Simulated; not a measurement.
Atomic calculation for Rb⁴⁺

Rb⁴⁺ (Z = 37, 33 electrons) in the configuration [Ar] 3d10 4s2 4p3 (high spin). Computed at this level: non-relativistic Kohn-Sham, r2SCAN, spin-polarised, spherical densities, point nucleus (the in-house radial solver).

## The input
```
Z 37
configuration [Ar] 3d10 4s2 4p3
relativity non-relativistic
functional r2scan,r2scan
spin polarised
nucleus point
```

Energies in input and log are in hartree, lengths in bohr.

Hardware: 1 CPU thread, shared host.

## Output
```
1s      1   1.0000        -545.09085486
2s      1   1.0000         -73.86913377
2p      1   3.0000         -67.17068332
3s      1   1.0000         -12.71276099
3p      1   3.0000         -10.26838009
3d      1   5.0000          -5.88720230
4s      1   1.0000          -2.93937064
4p      1   3.0000          -2.30256867
1s      2   1.0000        -545.07178888
2s      2   1.0000         -73.86537762
2p      2   3.0000         -67.15599036
3s      2   1.0000         -12.69719301
3p      2   3.0000         -10.24826696
3d      2   5.0000          -5.86193545
4s      2   1.0000          -2.73991758
4p      2   0.0000          -2.10512788
Etot -2935.6189696045953
Ekin 2934.137948908241
Encl -6945.898799448978
Eh 1174.3014236269887
Exc -98.15954269084708
err 1.1248991075261585e-06
it 11
```

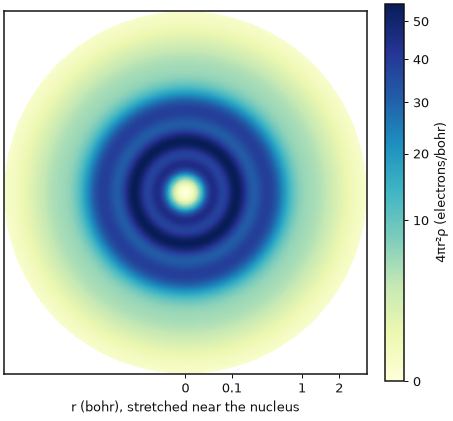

*The radial density 4πr²ρ as a disc about the nucleus, with the radius drawn as r to the power 0.4.*

There are 3 maxima, at r = 0.0294, 0.129 and 0.418 bohr, parted by minima at 0.0599 and 0.267 bohr, inside which lie 2.1 and 11.1 electrons. The configuration has 4 principal shells, so not every shell has a maximum of its own.

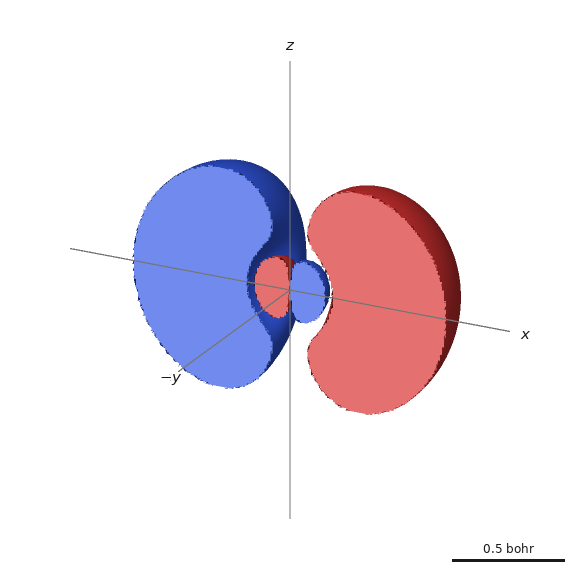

*One occupied orbital of down spin is shown. The surface of constant |ψ| that holds about 80 % of the electron is drawn, red where ψ is positive and blue where it is negative, with the half in front of the xz plane cut away and the cut face painted. The radial function comes from the spherical calculation and is multiplied by a real spherical harmonic; the overall sign is chosen so that the largest lobe of P(r) is positive.*

It is 3p(x) of down spin. It has the nodal plane yz and 1 radial node, at r = 0.196 bohr. The outermost maximum of P² lies at 0.451 bohr, ⟨r⟩ = 0.522 bohr, 90 % of the charge lies within 0.792 bohr, and the eigenvalue is −278.9 eV, with 3 electrons in the shell for this spin.

## Key numbers

| quantity | value |
| --- | --- |
| outcome | converged |
| total energy | −2935.6190 hartree |
| kinetic energy | 2934.1379 hartree |
| electron–nucleus energy | −6945.8988 hartree |
| Hartree energy | 1174.3014 hartree |
| exchange–correlation energy | −98.159543 hartree |
| radius at density 0.001 e/bohr³ | 3.02 bohr |
| SCF iterations | 11 |

## Remarks

Relativity is left out, which matters for an atom this heavy.

Time and hardware: the run behind this took 0.15 s on one thread (processor not recorded).
